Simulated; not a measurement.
# CdF: vertical and adiabatic energies of changing the electron count in Python

The task is vertical and adiabatic energies of changing the electron count, for CdF.

Program: an electronic-structure code, driven from Python. Level of theory: PBE0+D3(BJ)/def2-SVP. These are calculated values, not measurements.

### 1 The system

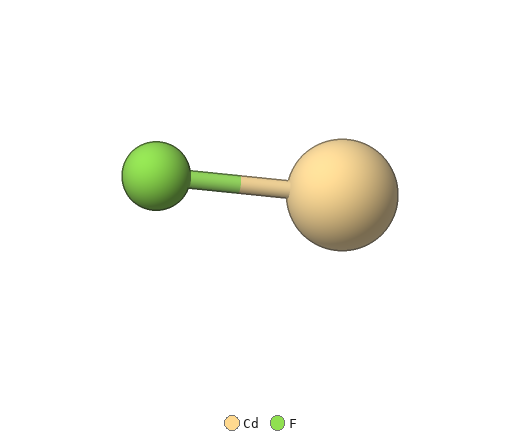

The starting structure, viewed from a chosen angle; cadmium orange, fluorine green.

The script holds or builds the structure itself.

### 2 The code

Input file cdf_adiabatic.py:

```python
import itertools
import warnings

import dft
from ase import Atoms
from ase.data import atomic_numbers, covalent_radii
import numpy as np

BASIS = 'def2-SVP'
FUNCTIONAL = 'PBE0'
DISPERSION = 'd3bj'
NET_CHARGE = 1


def main() -> None:
    warnings.simplefilter('ignore', dft.DeckWarning)

    atoms = Atoms(['Cd', 'F'], positions=[
        [0.0, 0.0, 0.0],
        [0.0, 0.0, 2.015],
    ])
    system = dft.Crystal.molecule_from_ase(atoms)

    calculation = system.calculation()
    calculation = calculation.basis(gaussian=BASIS)
    calculation = calculation.functional(FUNCTIONAL, dispersion=DISPERSION)
    calculation = calculation.spin('collinear', total=1)
    symbols = [site.symbol for site in system.cartesian_sites]
    start = np.array([site.position_ang for site in system.cartesian_sites], dtype=float)
    r = calculation.relax(force_tolerance=0.01).run(threads=1, pin='off').report
    end = np.array(r['positions_ang'])

    minimum = dft.Crystal.molecule()
    for symbol, place in zip(symbols, end):
        minimum = minimum.atom(symbol, place.tolist())
    ion = (
        minimum.calculation()
        .basis(gaussian=BASIS)
        .functional(FUNCTIONAL, dispersion=DISPERSION)
        .charge(NET_CHARGE)
    )
    vertical = ion.run(threads=1, pin='off').report
    settled = ion.relax(force_tolerance=0.01, max_steps=80).run(threads=1, pin='off').report
    print(f'vertical ionisation energy   {vertical["free_energy_ev"] - r["free_energy_ev"]:.3f} eV')
    print(f'adiabatic, no zero point     {settled["free_energy_ev"] - r["free_energy_ev"]:.3f} eV')
    print(f'relaxation energy of the ion {vertical["free_energy_ev"] - settled["free_energy_ev"]:.3f} eV')
    ionised = np.array(settled['positions_ang'])
    radius = [covalent_radii[atomic_numbers[s]] for s in symbols]
    span = lambda where, i, j: np.linalg.norm(where[i] - where[j])
    bonded = [(i, j) for i, j in itertools.combinations(range(len(symbols)), 2) if min(span(end, i, j), span(ionised, i, j)) < 1.2 * (radius[i] + radius[j])]
    print('pair        before    after (A)')
    for i, j in bonded:
        print(f'{symbols[i]}{i}-{symbols[j]}{j}'.ljust(10), f'{span(end, i, j):8.4f} {span(ionised, i, j):8.4f}')


if __name__ == '__main__':
    main()
```

### 3 The input behind the calls

The engine receives this input (first run):

```yaml
crystal:
  periodic: [false, false, false]
  atoms:
    - { symbol: Cd, position_ang: [0.0, 0.0, 0.0] }
    - { symbol: F, position_ang: [0.0, 0.0, 2.015] }
basis:
  gaussian:
    orbitals: def2-SVP
hamiltonian:
  xc: pbe0
  dispersion: d3bj
magnetization:
  spin_polarized: true
  initial_magnetization: 1.0
relax:
  f_tol: 0.01
```

### 4 The run

Launch:

```sh
python cdf_adiabatic.py
```

The program printed:

```text
vertical ionisation energy   9.028 eV
adiabatic, no zero point     8.972 eV
relaxation energy of the ion 0.056 eV
pair        before    after (A)
Cd0-F1       1.9853   1.9124
```

Run time: 15 s. Hardware: 1 thread of Arm Neoverse V1, shared host; peak memory 0.19 GiB.

### 5 Inputs of later runs

The engine's inputs for the other runs:

Run 2, against run 1:

```diff
@@ -4,2 +4,2 @@
-    - { symbol: Cd, position_ang: [0.0, 0.0, 0.0] }
-    - { symbol: F, position_ang: [0.0, 0.0, 2.015] }
+    - { symbol: Cd, position_ang: [-8.583454297892335e-13, 2.7647206551115297e-13, 0.014871021138195235] }
+    - { symbol: F, position_ang: [8.583454297892335e-13, -2.7647206551115297e-13, 2.000128978861805] }
@@ -12,5 +12 @@
-magnetization:
-  spin_polarized: true
-  initial_magnetization: 1.0
-relax:
-  f_tol: 0.01
+total_charge: 1.0
```

Run 3, against run 1:

```diff
@@ -4,2 +4,2 @@
-    - { symbol: Cd, position_ang: [0.0, 0.0, 0.0] }
-    - { symbol: F, position_ang: [0.0, 0.0, 2.015] }
+    - { symbol: Cd, position_ang: [-8.583454297892335e-13, 2.7647206551115297e-13, 0.014871021138195235] }
+    - { symbol: F, position_ang: [8.583454297892335e-13, -2.7647206551115297e-13, 2.000128978861805] }
@@ -12,3 +12 @@
-magnetization:
-  spin_polarized: true
-  initial_magnetization: 1.0
+total_charge: 1.0
@@ -16,0 +15 @@
+  max_steps: 80
```

### 6 The runs side by side

One row for each of the 3 runs:

```
run   kind of run          system  unpaired or total moment  energy (eV)  <S²>  SCF cycles in all  CPU time (s)
  1    relaxation             CdF                         1   -7275.4808  0.75                 52           7.5
  2  single point  CdF, charge +1                   not set   -7266.4531  0.00                 18          0.82
  3    relaxation  CdF, charge +1                   not set   -7266.5086  0.00                 62           5.9
```

Totals carry meaning only in balanced differences at one level of theory.

### 7 Path of the relaxation of run 1

Step by step:

| step | energy from step 1 (eV) | largest force component (eV/Å) |
| --- | --- | --- |
| 1 | 0.0000 | 0.4737 |
| 2 | -0.0070 | 0.0850 |
| 3 | -0.0072 | 0.0027 |

Step 1 is the start.

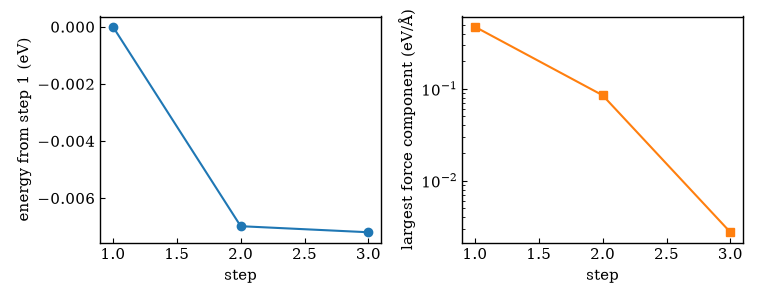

Energy and largest force along the relaxation.

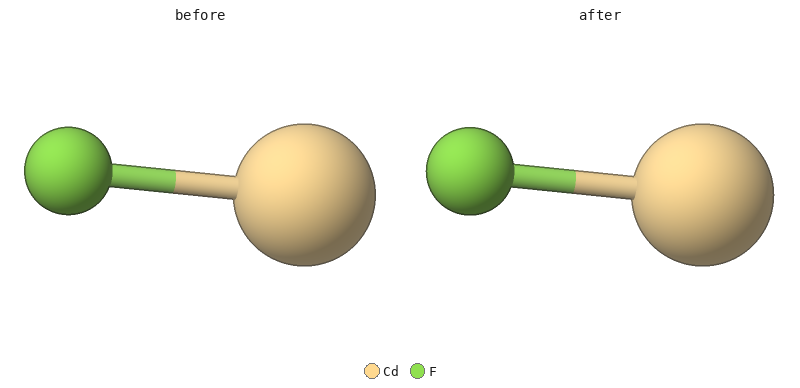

Before and after, at one scale. The change is too small to see at this scale.

Before: Bond lengths: Cd1–F2 2.015 Å.

After: Bond lengths: Cd1–F2 1.985 Å.

### 8 Path of the relaxation of run 3

Relaxation path:

| step | E - E(step 1) (eV) | largest force component (eV/Å) |
| --- | --- | --- |
| 1 | 0.0000 | 1.4319 |
| 2 | -0.0550 | 0.1579 |
| 3 | -0.0555 | 0.0103 |
| 4 | -0.0555 | 0.0109 |
| 5 | -0.0555 | 0.0000 |

Step 1 is the start. Step 4 was tried and not accepted.

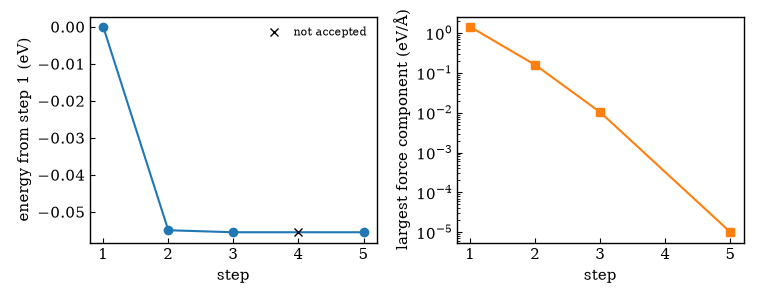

Energy and largest force along the relaxation.

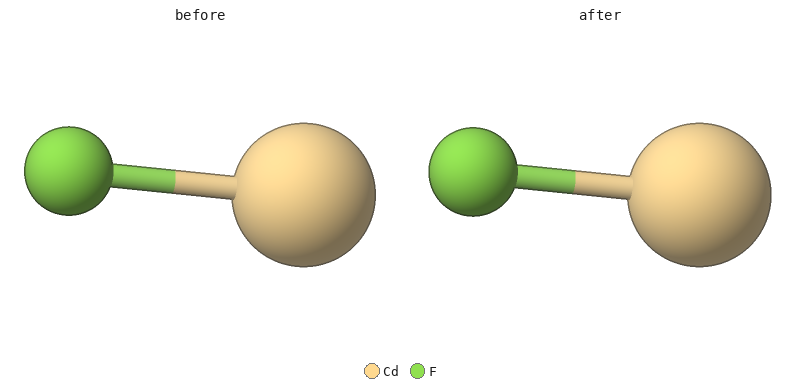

Before and after, at one scale.

Before: Bond lengths: Cd1–F2 1.985 Å.

After: Bond lengths: Cd1–F2 1.912 Å.

### 9 Summary of results

```
                                  quantity     value
                vertical ionisation energy  9.028 eV
adiabatic ionisation energy, no zero point  8.972 eV
                             runs compared         3
```

In words: The ionisation energy is a difference of two total energies at the neutral geometry; letting the ion relax lowers it by 0.06 eV. Run 1: After 2 moves the largest shift is 0.015 Å. Run 3: After 3 moves the largest shift is 0.036 Å. Reading the output:
- The energies are electronic: no zero-point or thermal terms, and the basis set is short of its limit. The product may relax into another structure. Each relaxation finds its nearest minimum, which needn't be the lowest.
- def2 sets replace the cores of elements past krypton by effective core potentials.
- The run takes the species as open-shell (spin multiplicity 2), which needn't be its ground state.
- Only the spin states typed were run; another state of an ion can lie lower, by up to an eV or two.
- The spin state was assumed, and another may lie lower.
